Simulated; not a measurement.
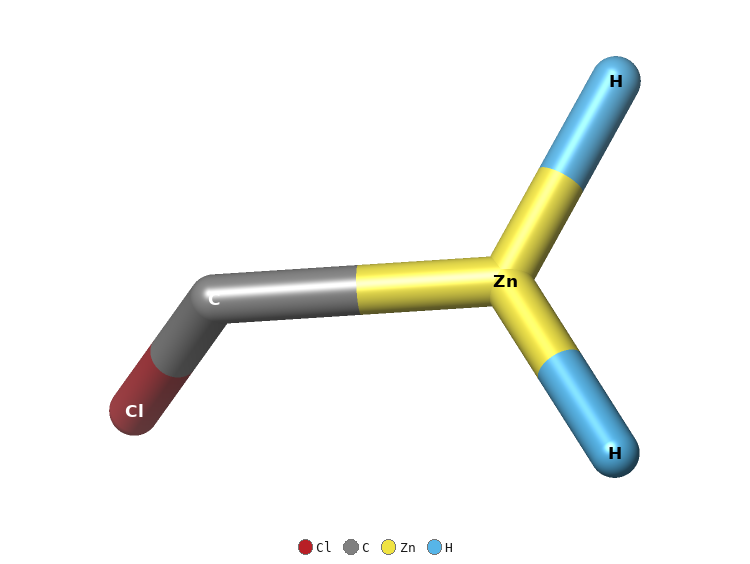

(Drawn from a calculation with the program.)

A stick model of a molecule.

The species has charge −1 and is a spin singlet.

> Give the formula.

CH2ClZn(-), 5 atoms: 1 carbon, 2 hydrogen, 1 chlorine and 1 zinc.

> How many sets of symmetry-equivalent atoms are there?

4: 1 Cl, 1 C, 1 Zn, 2 H.

Timing: a run of the PBE0-D4/def2-TZVPD calculation behind this (5 atoms in its input) took 33 s of wall time on 2 threads of Arm Neoverse V1. The host was shared, and the program was a development build.
